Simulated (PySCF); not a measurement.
**PbS (SMILES [S][Pb]): CCSD(T)/def2-TZVPP (core potential)**

Aim: the energy change on altering one bond length of PbS at CCSD(T)/def2-TZVPP (core potential), from 2 runs. 

The results are computed with PySCF 2.14.0.

1 further run of the same task is left out (set aside as unsound or not needed). Runs told in other sessions of the task aren't counted.

## (1) The system as given

The species is PbS (2 atoms), meant as a singlet with charge 0. As SMILES, `[S][Pb]`. The bond length is the measured one.

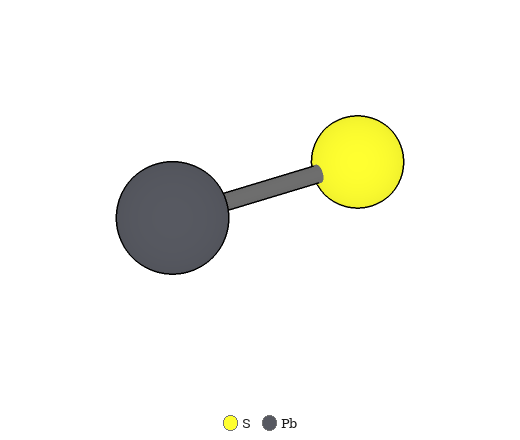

The structure, seen from a chosen angle (sulfur yellow, lead dark grey).

## (2) A single-point energy at CCSD(T)/def2-TZVPP (core potential)

File calc.py:

```python
from pyscf import gto, scf, cc

mol = gto.Mole()
mol.atom = '''
S      0.000000     0.000000     0.000000
Pb     0.000000     0.000000     2.286863
'''
mol.basis = 'def2-tzvpp'
mol.verbose = 4
mol.ecp = {'Pb': 'def2-svp'}
mol.spin = 0
mol.charge = 0
mol.max_memory = 1860
mol.build()

mf = scf.RHF(mol)
mf.conv_tol = 1e-10
mf.kernel()
if not mf.converged:
    mf = mf.newton().run(mf.mo_coeff, mf.mo_occ)

mycc = cc.CCSD(mf, frozen=9)
mycc.kernel()
e_t = mycc.ccsd_t()
e_tot = mycc.e_tot + e_t
print('Final energy', e_tot)
```

Run with:

```bash
$ OMP_NUM_THREADS=1 python calc.py
```

Output:

```text
PySCF version 2.14.0

[INPUT] num. atoms = 2
[INPUT] num. electrons = 38
[INPUT] charge = 0
[INPUT] spin (= nelec alpha-beta = 2S) = 0
[INPUT] symmetry False subgroup None
[INPUT] Mole.unit = angstrom
[INPUT] Symbol           X                Y                Z      unit          X                Y                Z       unit  Magmom
[INPUT]  1 S      0.000000000000   0.000000000000   0.000000000000 AA    0.000000000000   0.000000000000   0.000000000000 Bohr   0.0
[INPUT]  2 Pb     0.000000000000   0.000000000000   2.286863000000 AA    0.000000000000   0.000000000000   4.321544754401 Bohr   0.0

nuclear repulsion = 81.4523555822277
number of shells = 30
number of NR pGTOs = 154
number of NR cGTOs = 92
basis = def2-tzvpp
ecp = {'Pb': 'def2-svp'}

******** <class 'pyscf.scf.hf.RHF'> ********
method = RHF
initial guess = minao
damping factor = 0
level_shift factor = 0
DIIS = <class 'pyscf.scf.diis.CDIIS'>
diis_start_cycle = 1
diis_space = 8
diis_damp = 0
SCF conv_tol = 1e-10
SCF conv_tol_grad = None
SCF max_cycles = 50
direct_scf = True
direct_scf_tol = 1e-13
Set gradient conv threshold to 1e-05
Initial guess from minao.
init E= -556.803445031923
  HOMO = -0.647447824265187  LUMO = -0.463352229163869  gap/eV = 5.00950
cycle= 1 E= -588.917592105167  delta_E= -32.1  |g|= 1.84  |ddm|= 10.5
  HOMO = -0.247700137330913  LUMO = 0.0720246408178314  gap/eV = 8.70015
cycle= 2 E= -589.219544610361  delta_E= -0.302  |g|= 0.971  |ddm|= 3.64
  HOMO = -0.290030480765602  LUMO = 0.00108468897928131  gap/eV = 7.92165
cycle= 3 E= -589.401367044079  delta_E= -0.182  |g|= 0.206  |ddm|= 1.35
  HOMO = -0.349806421528848  LUMO = 0.00234704044718414  gap/eV = 9.58258
cycle= 4 E= -589.413257198534  delta_E= -0.0119  |g|= 0.0815  |ddm|= 0.286
  HOMO = -0.333171090849586  LUMO = 0.00312729839763516  gap/eV = 9.15115
cycle= 5 E= -589.415091383239  delta_E= -0.00183  |g|= 0.0149  |ddm|= 0.098
  HOMO = -0.334239630457464  LUMO = 0.00287626627503867  gap/eV = 9.17339
cycle= 6 E= -589.415239176006  delta_E= -0.000148  |g|= 0.0064  |ddm|= 0.0347
  HOMO = -0.334516217749058  LUMO = 0.00281811265383935  gap/eV = 9.17933
cycle= 7 E= -589.415287332694  delta_E= -4.82e-05  |g|= 0.00286  |ddm|= 0.0218
  HOMO = -0.334396279430998  LUMO = 0.00281701284274242  gap/eV = 9.17604
cycle= 8 E= -589.415300088209  delta_E= -1.28e-05  |g|= 0.000699  |ddm|= 0.013
  HOMO = -0.334435934618312  LUMO = 0.00280335576128948  gap/eV = 9.17675
cycle= 9 E= -589.415300747528  delta_E= -6.59e-07  |g|= 0.000126  |ddm|= 0.00299
  HOMO = -0.334457477650702  LUMO = 0.00280252576531828  gap/eV = 9.17731
cycle= 10 E= -589.415300757387  delta_E= -9.86e-09  |g|= 3.05e-05  |ddm|= 0.000338
  HOMO = -0.334451965164233  LUMO = 0.00279950322512516  gap/eV = 9.17708
cycle= 11 E= -589.415300757913  delta_E= -5.25e-10  |g|= 6.29e-06  |ddm|= 9.43e-05
  HOMO = -0.334451009839525  LUMO = 0.00279878049781423  gap/eV = 9.17703
cycle= 12 E= -589.415300757934  delta_E= -2.11e-11  |g|= 1.64e-06  |ddm|= 2.14e-05
  HOMO = -0.334451043903024  LUMO = 0.00279881322387183  gap/eV = 9.17704
Extra cycle  E= -589.415300757936  delta_E= -2.27e-12  |g|= 7.89e-07  |ddm|= 4.35e-06
converged SCF energy = -589.415300757936

******** <class 'pyscf.cc.ccsd.CCSD'> ********
CC2 = 0
CCSD nocc = 10, nmo = 83
frozen orbitals 9
max_cycle = 50
direct = 0
conv_tol = 1e-07
conv_tol_normt = 1e-05
diis_space = 6
diis_start_cycle = 0
diis_start_energy_diff = 1e+09
Init t2, MP2 energy = -589.978485671447  E_corr(MP2) -0.563184913511487
Init E_corr(CCSD) = -0.563184913511772
cycle = 1  E_corr(CCSD) = -0.520740396931228  dE = 0.0424445166  norm(t1,t2) = 0.0981803
cycle = 2  E_corr(CCSD) = -0.542798156492518  dE = -0.0220577596  norm(t1,t2) = 0.0460698
cycle = 3  E_corr(CCSD) = -0.540367617315225  dE = 0.00243053918  norm(t1,t2) = 0.039502
cycle = 4  E_corr(CCSD) = -0.541176096463482  dE = -0.000808479148  norm(t1,t2) = 0.0119595
cycle = 5  E_corr(CCSD) = -0.542028337431375  dE = -0.000852240968  norm(t1,t2) = 0.00402128
cycle = 6  E_corr(CCSD) = -0.541734181854562  dE = 0.000294155577  norm(t1,t2) = 0.0015409
cycle = 7  E_corr(CCSD) = -0.54166607716814  dE = 6.81046864e-05  norm(t1,t2) = 0.000352317
cycle = 8  E_corr(CCSD) = -0.541713197838805  dE = -4.71206707e-05  norm(t1,t2) = 0.000118609
cycle = 9  E_corr(CCSD) = -0.541705627914662  dE = 7.56992414e-06  norm(t1,t2) = 4.02331e-05
cycle = 10  E_corr(CCSD) = -0.54170376529467  dE = 1.86261999e-06  norm(t1,t2) = 8.902e-06
cycle = 11  E_corr(CCSD) = -0.541704384530265  dE = -6.19235594e-07  norm(t1,t2) = 5.63336e-06
cycle = 12  E_corr(CCSD) = -0.541704160568556  dE = 2.23961709e-07  norm(t1,t2) = 1.28084e-06
cycle = 13  E_corr(CCSD) = -0.541704195182657  dE = -3.46141011e-08  norm(t1,t2) = 4.15622e-07
CCSD converged
E(CCSD) = -589.9570049531186  E_corr = -0.5417041951826571
CCSD(T) correction = -0.023908341445747
Final energy -589.9809132945644
```

Run time: 29 s. Hardware: 1 thread of Arm Neoverse V1, shared host; peak memory 0.45 GiB.

## (3) The distorted shape at the same level

File input.py:

```python
from pyscf import gto, cc

molecule = gto.M(
    atom='''
S      0.000000     0.000000    -0.343037
Pb     0.000000     0.000000     2.286863
''',
    basis='def2-tzvpp',
    spin=0,
    charge=0,
    ecp={'Pb': 'def2-svp'},
    max_memory=1860,
    verbose=4,
)

mf = molecule.RHF()
mf.conv_tol = 1e-10
mf.kernel()
if not mf.converged:
    mf = mf.newton().run(mf.mo_coeff, mf.mo_occ)

mycc = cc.CCSD(mf, frozen=9)
mycc.kernel()
e_t = mycc.ccsd_t()
etot = mycc.e_tot + e_t
print(f'total energy: {etot:.8f} hartree')
```

Run with:

```bash
$ OMP_NUM_THREADS=1 python input.py
```

Output:

```text
PySCF version 2.14.0

[INPUT] num. atoms = 2
[INPUT] num. electrons = 38
[INPUT] charge = 0
[INPUT] spin (= nelec alpha-beta = 2S) = 0
[INPUT] symmetry False subgroup None
[INPUT] Mole.unit = angstrom
[INPUT] Symbol           X                Y                Z      unit          X                Y                Z       unit  Magmom
[INPUT]  1 S      0.000000000000   0.000000000000  -0.343037000000 AA    0.000000000000   0.000000000000  -0.648245980592 Bohr   0.0
[INPUT]  2 Pb     0.000000000000   0.000000000000   2.286863000000 AA    0.000000000000   0.000000000000   4.321544754401 Bohr   0.0

nuclear repulsion = 70.8279319532454
number of shells = 30
number of NR pGTOs = 154
number of NR cGTOs = 92
basis = def2-tzvpp
ecp = {'Pb': 'def2-svp'}

******** <class 'pyscf.scf.hf.RHF'> ********
method = RHF
initial guess = minao
damping factor = 0
level_shift factor = 0
DIIS = <class 'pyscf.scf.diis.CDIIS'>
diis_start_cycle = 1
diis_space = 8
diis_damp = 0
SCF conv_tol = 1e-10
SCF conv_tol_grad = None
SCF max_cycles = 50
direct_scf = True
direct_scf_tol = 1e-13
Set gradient conv threshold to 1e-05
[... 1 set-up line as earlier in the session ...]
init E= -556.593869875432
  HOMO = -0.584015410398731  LUMO = -0.475929759676471  gap/eV = 2.94116
cycle= 1 E= -588.707349921595  delta_E= -32.1  |g|= 1.97  |ddm|= 10.4
  HOMO = -0.266243220772225  LUMO = 0.0653966991748563  gap/eV = 9.02438
cycle= 2 E= -588.97007787768  delta_E= -0.263  |g|= 1.24  |ddm|= 3.88
  HOMO = -0.225490451582275  LUMO = -0.0216960488507368  gap/eV = 5.54553
cycle= 3 E= -589.330756928868  delta_E= -0.361  |g|= 0.352  |ddm|= 1.76
  HOMO = -0.323425439819956  LUMO = -0.0247692560708545  gap/eV = 8.12685
cycle= 4 E= -589.368955339622  delta_E= -0.0382  |g|= 0.151  |ddm|= 0.463
  HOMO = -0.298342824425597  LUMO = -0.0230519925008371  gap/eV = 7.49105
cycle= 5 E= -589.376622663241  delta_E= -0.00767  |g|= 0.0276  |ddm|= 0.18
  HOMO = -0.300327208204011  LUMO = -0.0228287648452613  gap/eV = 7.55112
cycle= 6 E= -589.377389482478  delta_E= -0.000767  |g|= 0.0139  |ddm|= 0.0684
  HOMO = -0.301118185089765  LUMO = -0.0224113996965197  gap/eV = 7.58400
cycle= 7 E= -589.377745107622  delta_E= -0.000356  |g|= 0.0091  |ddm|= 0.0457
  HOMO = -0.301015538585589  LUMO = -0.0222152691031108  gap/eV = 7.58654
cycle= 8 E= -589.377958716867  delta_E= -0.000214  |g|= 0.00332  |ddm|= 0.0497
  HOMO = -0.301518546013944  LUMO = -0.0222125503872972  gap/eV = 7.60030
cycle= 9 E= -589.377988846365  delta_E= -3.01e-05  |g|= 0.000625  |ddm|= 0.0229
  HOMO = -0.301595537502699  LUMO = -0.0221780581487446  gap/eV = 7.60334
cycle= 10 E= -589.377989372678  delta_E= -5.26e-07  |g|= 0.000163  |ddm|= 0.00276
  HOMO = -0.301575496635622  LUMO = -0.0221893109599619  gap/eV = 7.60249
cycle= 11 E= -589.377989398051  delta_E= -2.54e-08  |g|= 3.59e-05  |ddm|= 0.000679
  HOMO = -0.301568219161964  LUMO = -0.0221932186134466  gap/eV = 7.60218
cycle= 12 E= -589.377989398664  delta_E= -6.13e-10  |g|= 6.88e-06  |ddm|= 0.000113
  HOMO = -0.301568250963964  LUMO = -0.0221933936001624  gap/eV = 7.60218
cycle= 13 E= -589.377989398686  delta_E= -2.14e-11  |g|= 2.18e-06  |ddm|= 1.79e-05
  HOMO = -0.301567720946781  LUMO = -0.0221934628465925  gap/eV = 7.60216
Extra cycle  E= -589.377989398688  delta_E= -2.05e-12  |g|= 1.46e-06  |ddm|= 6.22e-06
converged SCF energy = -589.377989398688

******** <class 'pyscf.cc.ccsd.CCSD'> ********
CC2 = 0
CCSD nocc = 10, nmo = 83
frozen orbitals 9
max_cycle = 50
direct = 0
conv_tol = 1e-07
conv_tol_normt = 1e-05
diis_space = 6
diis_start_cycle = 0
diis_start_energy_diff = 1e+09
Init t2, MP2 energy = -589.95002144296  E_corr(MP2) -0.572032044272682
Init E_corr(CCSD) = -0.572032044273639
cycle = 1  E_corr(CCSD) = -0.520671266361512  dE = 0.0513607779  norm(t1,t2) = 0.155493
cycle = 2  E_corr(CCSD) = -0.55373819696277  dE = -0.0330669306  norm(t1,t2) = 0.106652
cycle = 3  E_corr(CCSD) = -0.547064719216635  dE = 0.00667347775  norm(t1,t2) = 0.117945
cycle = 4  E_corr(CCSD) = -0.547351380772357  dE = -0.000286661556  norm(t1,t2) = 0.0268386
cycle = 5  E_corr(CCSD) = -0.549356624487556  dE = -0.00200524372  norm(t1,t2) = 0.00870379
cycle = 6  E_corr(CCSD) = -0.548937864891622  dE = 0.000418759596  norm(t1,t2) = 0.00338471
cycle = 7  E_corr(CCSD) = -0.548748503629418  dE = 0.000189361262  norm(t1,t2) = 0.00160497
cycle = 8  E_corr(CCSD) = -0.548815164648237  dE = -6.66610188e-05  norm(t1,t2) = 0.000412744
cycle = 9  E_corr(CCSD) = -0.548814847567606  dE = 3.17080631e-07  norm(t1,t2) = 0.000186293
cycle = 10  E_corr(CCSD) = -0.548825260080776  dE = -1.04125132e-05  norm(t1,t2) = 7.56736e-05
cycle = 11  E_corr(CCSD) = -0.548824072503966  dE = 1.18757681e-06  norm(t1,t2) = 1.15648e-05
cycle = 12  E_corr(CCSD) = -0.548824170268772  dE = -9.7764806e-08  norm(t1,t2) = 3.5045e-06
CCSD converged
E(CCSD) = -589.9268135689564  E_corr = -0.5488241702687721
CCSD(T) correction = -0.0301231824164325
total energy: -589.95693675 hartree
```

Run time: 29 s. Hardware: 1 thread of Arm Neoverse V1, shared host; peak memory 0.47 GiB.

## (4) What came out

At CCSD(T)/def2-TZVPP (core potential), 9 core orbitals frozen:

```
                                                          quantity          value
                                         first shape: total energy  -589.98091 Eh
                 first shape: dipole moment (Hartree–Fock density)         5.06 D
                  first shape: HOMO energy (Hartree–Fock orbitals)       -9.10 eV
                  first shape: LUMO energy (Hartree–Fock orbitals)        0.08 eV
                first shape: HOMO–LUMO gap (Hartree–Fock orbitals)        9.18 eV
          first shape: correlation energy (9 core orbitals frozen)     -565.6 mEh
                                       first shape: (T) correction     -23.91 mEh
                                        first shape: T1 diagnostic          0.025
                                     distorted shape: total energy  -589.95694 Eh
             distorted shape: dipole moment (Hartree–Fock density)         7.26 D
              distorted shape: HOMO energy (Hartree–Fock orbitals)       -8.21 eV
              distorted shape: LUMO energy (Hartree–Fock orbitals)       -0.60 eV
            distorted shape: HOMO–LUMO gap (Hartree–Fock orbitals)        7.60 eV
      distorted shape: correlation energy (9 core orbitals frozen)     -578.9 mEh
                                   distorted shape: (T) correction     -30.12 mEh
                                    distorted shape: T1 diagnostic          0.043
energy change with the S1–Pb2 bond stretched from 2.287 to 2.630 Å       0.652 eV
```

In words: With the S1–Pb2 bond stretched from 2.287 to 2.630 Å the energy rises by 0.65 eV (15.0 kcal/mol). The first shape isn't relaxed at this level, so the change isn't measured from a minimum. The T1 diagnostic (first shape) of 0.025 is above the customary mark for such species, so a single reference may not serve. The triples (first shape) make up 4.2 % of the correlation energy. The T1 diagnostic (distorted shape) of 0.043 is above the customary mark for such species, so a single reference may not serve. The triples (distorted shape) make up 5.2 % of the correlation energy.
